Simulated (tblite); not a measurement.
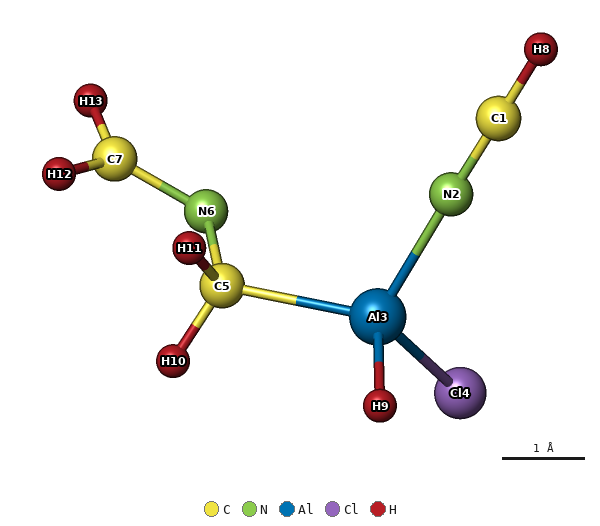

Figure 1. The structure as given in the input (ball-and-stick view, seen at a tilt; atoms are numbered from 1 in the order of the input). Sticks mark near contacts. Bond lengths as drawn: Al–C 1.99 Å, Al–Cl 2.21 Å, Al–H 1.62 Å, Al–N 1.86 Å, C–H 1.07 to 1.12 Å and C–N 1.18 to 1.45 Å.

## Geometry relaxation of C3H6AlClN2

System: C3H6AlClN2.
Method: GFN2-xTB geometry optimisation, gas phase (tblite 0.8.0).

It belongs to a series of runs on one base structure; here: H on C replaced by N=CH2.

## Input
```
{"job": {"kind": "relax", "xc": "GFN2-xTB", "basis": "xTB"}, "charge": 0, "multiplicity": 1}
C      3.196300     0.097700    -0.106400
N      2.173500    -0.462000    -0.266900
Al     0.577900    -1.394200    -0.481500
Cl     0.392000    -2.257900    -2.512500
C     -0.996100    -0.287100     0.021300
N     -1.201300     0.845800    -0.859400
C     -1.855900     1.824300    -0.308700
H      4.124300     0.610900     0.048700
H      0.598800    -2.645500     0.539500
H     -1.934200    -0.890600     0.113700
H     -0.793100     0.087700     1.056800
H     -2.198700     1.733400     0.706300
H     -2.087800     2.738000    -0.829800
```

The first line tells a small driver script what to run in tblite; the rest is the geometry in Å.

Hardware: 1 CPU thread, shared host.

Run as:
```bash
OMP_NUM_THREADS=1 python <driver script> task.json out
```

## Output
```
step      E/eV     max force
  0    -568.42952    3.715
  1    -568.49534    9.570
  2    -568.85163    3.702
  3    -568.93688    3.351
  4    -569.06587    1.004
  5    -569.10276    0.588
  6    -569.12806    0.744
  7    -569.16386    0.424
  8    -569.17731    0.418
  9    -569.19385    0.463
 10    -569.21030    0.415
 11    -569.22949    0.375
 12    -569.24477    0.455
 13    -569.25894    0.420
 14    -569.27341    0.414
 15    -569.28351    0.369
 16    -569.29015    0.313
 17    -569.29676    0.243
 18    -569.30162    0.186
 19    -569.30547    0.169
 20    -569.30950    0.175
 21    -569.31518    0.273
 22    -569.32428    0.344
 23    -569.33672    0.303
 24    -569.34946    0.362
 25    -569.36119    0.341
 26    -569.37275    0.339
 27    -569.38193    0.312
 28    -569.38386    0.619
 29    -569.38964    0.125
 30    -569.39124    0.107
 31    -569.39434    0.110
 32    -569.39643    0.133
 33    -569.40035    0.157
 34    -569.40415    0.189
 35    -569.40900    0.200
 36    -569.41439    0.230
 37    -569.42043    0.216
 38    -569.42593    0.201
 39    -569.43049    0.222
 40    -569.43405    0.197
 41    -569.43677    0.287
 42    -569.43980    0.299
 43    -569.44373    0.201
 44    -569.45045    0.185
 45    -569.45401    0.200
 46    -569.46051    0.276
 47    -569.46641    0.258
 48    -569.47112    0.308
 49    -569.47869    0.560
 50    -569.48114    0.243
 51    -569.48231    0.088
 52    -569.48277    0.096
 53    -569.48371    0.163
 54    -569.48464    0.154
 55    -569.48508    0.096
 56    -569.48575    0.065
 57    -569.48669    0.115
 58    -569.48825    0.174
 59    -569.49002    0.139
 60    -569.49160    0.093
 61    -569.49312    0.079
 62    -569.49511    0.113
 63    -569.49897    0.250
 64    -569.50150    0.962
 65    -569.50841    0.374
 66    -569.51859    0.353
 67    -569.52645    1.070
 68    -569.54757    0.630
 69    -569.56315    0.454
 70    -569.56918    0.946
 71    -569.59133    0.399
 72    -569.60050    0.448
 73    -569.62444    0.430
 74    -569.63838    0.266
 75    -569.65129    0.278
 76    -569.65881    0.369
 77    -569.66629    0.302
 78    -569.67213    0.275
 79    -569.67838    0.244
 80    -569.68442    0.551
 81    -569.68961    0.302
 82    -569.69245    0.164
 83    -569.69417    0.173
 84    -569.69666    0.146
 85    -569.69864    0.101
 86    -569.69974    0.075
 87    -569.70020    0.064
 88    -569.70051    0.070
 89    -569.70089    0.070
 90    -569.70148    0.068
 91    -569.70239    0.103
 92    -569.70350    0.121
 93    -569.70457    0.182
 94    -569.70571    0.188
 95    -569.70704    0.157
 96    -569.70916    0.186
 97    -569.71247    0.258
 98    -569.71646    0.257
 99    -569.72059    0.218
100    -569.72409    0.169
101    -569.72732    0.198
102    -569.73195    0.281
103    -569.73827    0.266
104    -569.74604    0.277
105    -569.75707    0.341
106    -569.76602    0.221
107    -569.77113    0.385
108    -569.77901    0.334
109    -569.79018    0.299
110    -569.80147    0.688
111    -569.81396    0.603
112    -569.81292    0.966
113    -569.78204    1.652
114    -569.84875    0.595
115    -569.85297    0.914
116    -569.88634    0.314
117    -569.90169    0.525
118    -569.91259    0.306
119    -569.92337    0.202
120    -569.92655    0.254
121    -569.93144    0.220
122    -569.94101    0.250
123    -569.95132    0.382
124    -569.95912    0.467
125    -569.96560    0.349
126    -569.97230    0.172
127    -569.97696    0.437
128    -569.98281    0.309
129    -569.98926    0.470
130    -569.99465    0.835
131    -570.00322    0.444
132    -570.01606    0.669
133    -570.02736    0.307
134    -570.03269    0.248
135    -570.03237    0.279
136    -570.03565    0.682
137    -570.03764    0.204
138    -570.03949    0.100
139    -570.04127    0.141
140    -570.04337    0.218
141    -570.04621    0.187
142    -570.04787    0.120
143    -570.04895    0.116
144    -570.04987    0.143
145    -570.05056    0.115
146    -570.05122    0.071
147    -570.05189    0.051
148    -570.05258    0.070
149    -570.05341    0.076
150    -570.05448    0.107
151    -570.05562    0.121
152    -570.05635    0.066
153    -570.05666    0.046
154    -570.05680    0.034
155    -570.05690    0.026
156    -570.05702    0.029
157    -570.05722    0.042
158    -570.05748    0.052
159    -570.05775    0.049
160    -570.05799    0.041
161    -570.05818    0.044
162    -570.05840    0.043
163    -570.05872    0.055
164    -570.05916    0.058
165    -570.05977    0.064
166    -570.06060    0.074
167    -570.06170    0.077
168    -570.06296    0.082
169    -570.06403    0.075
170    -570.06465    0.054
171    -570.06499    0.048
172    -570.06518    0.040
173    -570.06531    0.031
174    -570.06540    0.029
175    -570.06548    0.026
176    -570.06553    0.046
177    -570.06557    0.018
178    -570.06561    0.013
179    -570.06563    0.014
180    -570.06566    0.013
181    -570.06569    0.022
182    -570.06574    0.014
183    -570.06579    0.019
184    -570.06587    0.022
185    -570.06599    0.032
186    -570.06618    0.044
187    -570.06655    0.055
188    -570.06719    0.074
189    -570.06763    0.260
190    -570.05299    1.630
191    -570.06891    0.113
192    -570.06945    0.121
193    -570.07029    0.348
194    -570.07083    0.040
195    -570.07106    0.032
196    -570.07111    0.180
197    -570.07123    0.085
198    -570.07127    0.059
199    -570.07138    0.034
200    -570.07147    0.033
201    -570.07166    0.091
202    -570.07191    0.103
203    -570.07235    0.051
204    -570.07238    0.222
205    -570.07258    0.056
206    -570.07271    0.025
207    -570.07276    0.049
208    -570.07280    0.047
209    -570.07282    0.016
210    -570.07283    0.006
```

## Trajectory as extended XYZ (Å, eV, eV/Å), 8 of the 211 frames kept, from step=0 to step=210
```
13
Properties=species:S:1:pos:R:3:forces:R:3 step=0 energy=-568.42952
C     3.1963    0.0977   -0.1064   -2.1840  -1.2430  -0.3890
N     2.1735   -0.4620   -0.2669    3.2340   1.7370   0.5680
Al    0.5779   -1.3942   -0.4815   -1.5770  -2.6240  -1.6810
Cl    0.3920   -2.2579   -2.5125    0.4640   0.8390   1.4520
C    -0.9961   -0.2871    0.0213    0.2330   0.4820   0.4980
N    -1.2013    0.8458   -0.8594   -1.8770   1.9720   1.5220
C    -1.8559    1.8243   -0.3087    1.4520  -1.9240  -1.5500
H     4.1243    0.6109    0.0487   -0.3950  -0.1700  -0.0700
H     0.5988   -2.6455    0.5395    0.4590   0.6930  -0.2240
H    -1.9342   -0.8906    0.1137    0.6440   0.2230  -0.3150
H    -0.7931    0.0877    1.0568   -0.4000  -0.0930  -0.1220
H    -2.1987    1.7334    0.7063   -0.2190   0.1770   0.5390
H    -2.0878    2.7380   -0.8298    0.1660  -0.0690  -0.2290
13
Properties=species:S:1:pos:R:3:forces:R:3 step=30 energy=-569.39124
C     3.1420    0.0899   -0.1369   -0.0290   0.0240   0.0170
N     2.1849   -0.5052   -0.3187   -0.0670   0.0150   0.0480
Al    0.4338   -1.4935   -0.5157   -0.0530  -0.0270   0.0260
Cl    0.5723   -2.0217   -2.4736    0.0130   0.0580  -0.0350
C    -1.1084   -0.3208    0.1233    0.0130  -0.0510  -0.0110
N    -1.5288    0.7136   -0.7420    0.0550  -0.0170   0.0230
C    -1.7636    1.8651   -0.3025    0.0110   0.0440  -0.0270
H     4.0251    0.6497    0.0397   -0.0140  -0.0230  -0.0230
H     0.7785   -2.5746    0.5325    0.0400   0.0630  -0.0020
H    -1.8221   -1.1540   -0.0375   -0.0790  -0.0520   0.0490
H    -1.1721   -0.0386    1.1922    0.0680  -0.0530  -0.0100
H    -1.6899    2.1525    0.7554    0.0450  -0.0250  -0.0010
H    -2.0561    2.6382   -0.9952   -0.0030   0.0410  -0.0550
13
Properties=species:S:1:pos:R:3:forces:R:3 step=60 energy=-569.49160
C     2.8509    0.2540   -0.0612    0.0140   0.0200  -0.0190
N     1.7483   -0.0339   -0.0731   -0.0580  -0.0480  -0.0280
Al    0.3112   -1.4255   -0.5501   -0.0080   0.0250  -0.0140
Cl    0.7001   -1.5775   -2.5444   -0.0530   0.0220   0.0290
C    -1.3283   -0.5411    0.2428   -0.0020   0.0080  -0.0280
N    -1.6475    0.4896   -0.6729   -0.0530   0.0150   0.0020
C    -1.4368    1.7001   -0.4139    0.0870   0.0260  -0.0190
H     3.8735    0.5256   -0.0603    0.0550   0.0400   0.0340
H     0.9682   -2.4840    0.3551    0.0410  -0.0530   0.0060
H    -2.1757   -1.2398    0.2471   -0.0010  -0.0330   0.0280
H    -1.1820   -0.1790    1.2781   -0.0050   0.0030   0.0060
H    -0.9994    2.0642    0.5253   -0.0510  -0.0100   0.0620
H    -1.6870    2.4478   -1.1515    0.0330  -0.0160  -0.0600
13
Properties=species:S:1:pos:R:3:forces:R:3 step=90 energy=-569.70148
C     2.6626    0.4122   -0.0434    0.0510  -0.0020   0.0300
N     1.5822    0.1275   -0.2832   -0.0580  -0.0150   0.0110
Al    0.1593   -1.2158   -0.7427    0.0190  -0.0120   0.0210
Cl    0.3568   -1.3889   -2.7734    0.0070   0.0260  -0.0140
C    -1.2865   -0.5483    0.6632    0.0430   0.0260   0.0120
N    -1.2085    0.2217   -0.4765   -0.0250   0.0210  -0.0060
C    -1.0772    1.4981   -0.4844   -0.0120  -0.0250  -0.0040
H     3.6536    0.6951    0.1984    0.0040   0.0040  -0.0100
H     0.6923   -2.4819   -0.0520   -0.0330  -0.0130  -0.0160
H    -1.9699   -1.3891    0.5166    0.0150  -0.0130   0.0460
H    -1.4680   -0.0284    1.6052   -0.0080  -0.0260  -0.0160
H    -1.2135    2.0998    0.4105   -0.0010  -0.0080   0.0030
H    -0.8875    1.9987   -1.4173   -0.0010   0.0370  -0.0570
13
Properties=species:S:1:pos:R:3:forces:R:3 step=120 energy=-569.92655
C     2.7094    0.3928    0.1481    0.0690  -0.0200   0.0020
N     1.6742   -0.0727   -0.0166   -0.0650  -0.0760  -0.0880
Al    0.1912   -0.7899   -1.1530   -0.0370  -0.0630  -0.0490
Cl    0.7792   -0.8684   -3.1126   -0.0420   0.1680   0.0800
C    -1.6282   -0.4469    0.9530    0.0130   0.0000  -0.0030
N    -1.3679   -0.0706   -0.2409    0.0070  -0.2040  -0.1510
C    -0.7725    1.1126   -0.6140    0.1330   0.1020   0.0710
H     3.6582    0.8306    0.3125   -0.0220   0.0410   0.0150
H     0.1654   -2.2096   -0.5719    0.0390  -0.0290   0.0990
H    -1.9567   -1.4615    1.1053    0.0070   0.0360   0.0320
H    -1.5710    0.2161    1.8070   -0.0720   0.1070   0.0330
H    -0.7875    1.9347    0.1066    0.0440  -0.0670   0.0380
H    -1.0981    1.4332   -1.6024   -0.0720   0.0060  -0.0790
13
Properties=species:S:1:pos:R:3:forces:R:3 step=150 energy=-570.05448
C     2.9316    0.5633   -0.1240   -0.0230  -0.0260  -0.0020
N     2.0899    0.0483   -0.7086   -0.0110  -0.0080  -0.0110
Al    0.3246   -0.8712   -1.0224    0.0260  -0.0070   0.0080
Cl    0.2094   -1.1813   -3.0279    0.0200   0.0090   0.0200
C    -2.0488   -0.4300    0.7628    0.0400  -0.0160  -0.0570
N    -1.3660   -0.1430   -0.2727    0.0120  -0.1020  -0.0310
C    -0.5199    0.9602   -0.3784   -0.0210   0.0780   0.0140
H     3.6711    1.0663    0.4398    0.0260   0.0110  -0.0180
H     0.6502   -2.0301   -0.0673   -0.0250   0.0480  -0.0100
H    -2.5468   -1.3836    0.8125   -0.0460   0.0170   0.0220
H    -2.1602    0.2648    1.5893   -0.0110   0.0070   0.0510
H    -0.5618    1.6698    0.4521   -0.0090   0.0000   0.0220
H    -0.6777    1.4668   -1.3341    0.0230  -0.0120  -0.0080
13
Properties=species:S:1:pos:R:3:forces:R:3 step=180 energy=-570.06566
C     3.0624    0.5694   -0.2482    0.0020   0.0030  -0.0020
N     2.1402    0.0518   -0.6882   -0.0060  -0.0050   0.0030
Al    0.3538   -0.8473   -0.8986   -0.0010   0.0010  -0.0060
Cl    0.3259   -1.2094   -2.9015    0.0040  -0.0030   0.0020
C    -2.1814   -0.4481    0.6677    0.0050   0.0040  -0.0020
N    -1.3989   -0.1426   -0.2883   -0.0010   0.0090  -0.0090
C    -0.5367    0.9577   -0.2775    0.0040  -0.0100   0.0050
H     3.9044    1.0596    0.1637   -0.0030   0.0100  -0.0020
H     0.6582   -1.9582    0.1110   -0.0050  -0.0100   0.0010
H    -2.7100   -1.3862    0.6385   -0.0070  -0.0080   0.0020
H    -2.3612    0.2208    1.5055    0.0020   0.0020   0.0050
H    -0.6580    1.6411    0.5666    0.0040   0.0030   0.0060
H    -0.6029    1.4918   -1.2296    0.0040   0.0040  -0.0020
13
Properties=species:S:1:pos:R:3:forces:R:3 step=210 energy=-570.07283
C     3.0722    0.6216   -0.3774   -0.0040  -0.0040   0.0000
N     2.1735   -0.0855   -0.4470    0.0040   0.0040   0.0000
Al    0.3685   -0.9196   -0.7619   -0.0010   0.0000   0.0010
Cl    0.5274   -1.1795   -2.7808    0.0000   0.0000  -0.0010
C    -2.2816   -0.4123    0.5515    0.0020   0.0040  -0.0020
N    -1.3911   -0.1122   -0.3064   -0.0030  -0.0020   0.0010
C    -0.4604    0.9183   -0.1442   -0.0010  -0.0030  -0.0030
H     3.8889    1.2895   -0.3004   -0.0010   0.0000  -0.0010
H     0.4766   -2.1039    0.1944    0.0010  -0.0010   0.0000
H    -2.8691   -1.3051    0.4141    0.0010  -0.0010  -0.0020
H    -2.4958    0.2198    1.4098    0.0010   0.0000   0.0010
H    -0.6141    1.5564    0.7296   -0.0010   0.0020   0.0010
H    -0.3992    1.5131   -1.0602    0.0000  -0.0010   0.0030
```

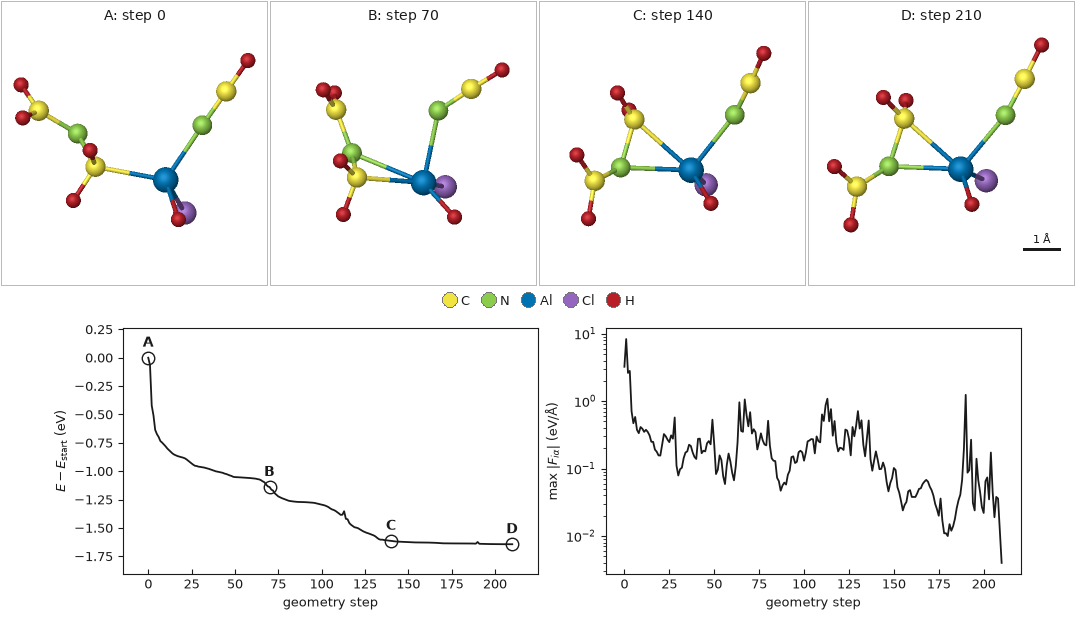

Figure 2. Frames of the relaxation (ball-and-stick view, seen on its broad side) above the curves, on which the letters mark them (steps are counted from 0).

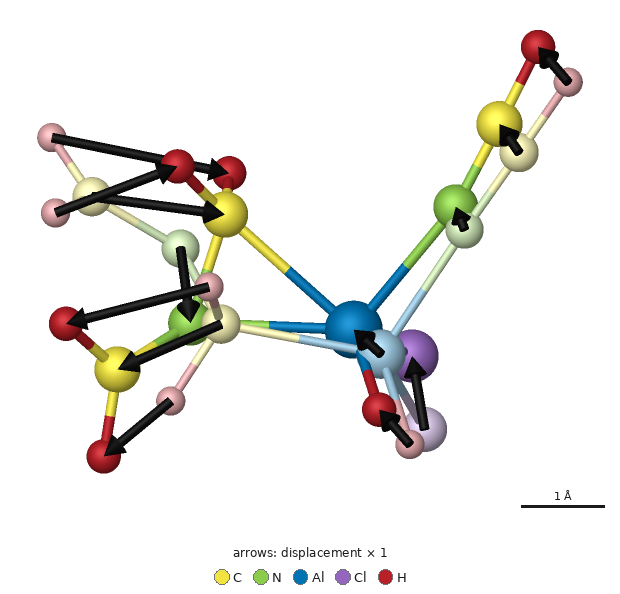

Figure 3. Start (faint) and end (solid) with the displacements as black arrows, at true length (ball-and-stick view, seen on its broad side). The two geometries are laid on each other by the best rigid fit. H13 moves most after the best rigid fit: 2.20 Å. By element the largest moves are H 2.20 Å, C 1.68 Å, N 1.07 Å, Cl 0.93 Å, Al 0.52 Å. Distances before and after: Al3–C7 4.039 → 2.109 Å, Al3–C5 1.989 → 3.001 Å, Al3–N6 2.885 → 1.989 Å, C5–N6 1.450 → 1.272 Å. New bonds form: Al3–C7 (4.04 → 2.11 Å), Al3–N6 (2.89 → 1.99 Å). Bonds break: Al3–C5 (1.99 → 3.00 Å). Among the angles that change: Cl4–Al3–H9 106.2° → 121.0°, N2–Al3–Cl4 111.9° → 97.9°, H10–C5–H11 104.8° → 118.4°. After 210 geometry steps the energy has fallen by 1.643 eV. Largest force component: 3.2 eV/Å at the start, 0.004 eV/Å at the end. (Atoms are counted from 1 in the order of the input.)

## Summary

| quantity | value |
| --- | --- |
| outcome | converged |
| total energy | −570.0728 eV |
| wall time | 1.4 s |
| peak memory | 0.18 GiB |

Hardware used: one thread of Arm Neoverse V2. The machine was shared with other jobs.
